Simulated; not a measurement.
# 2H-MoSSe bilayer, like faces together from above and from the side

2H-MoSSe bilayer, like faces together; a = 3.217 Å in the plane. Cell and atoms were relaxed with PBE with D3(BJ) dispersion.

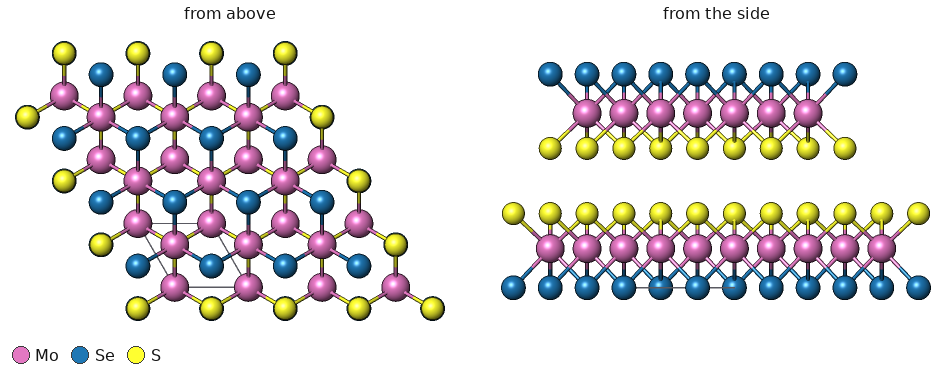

Two layers lie on one another. The gap between them, from the highest nuclei of one to the lowest of the next, measures 2.85 Å, and no bonds cross it. The closest atoms on its two sides are 3.40 Å apart. Around each Mo lie three Se and three S, at the corners of a trigonal prism, 2.41–2.52 Å away. Seen from above, the lower neighbours of Mo hide right under the upper ones, as in any trigonal prism that stands upright.

The run (cell relaxation, PBE-D3(BJ), MoSeS, 6 atoms, k-mesh 12×12×1, cutoff 420 eV) took 84 s on 4 threads of Intel Xeon Platinum 8175M at 2.50GHz (Skylake/Cascade Lake), shared host.
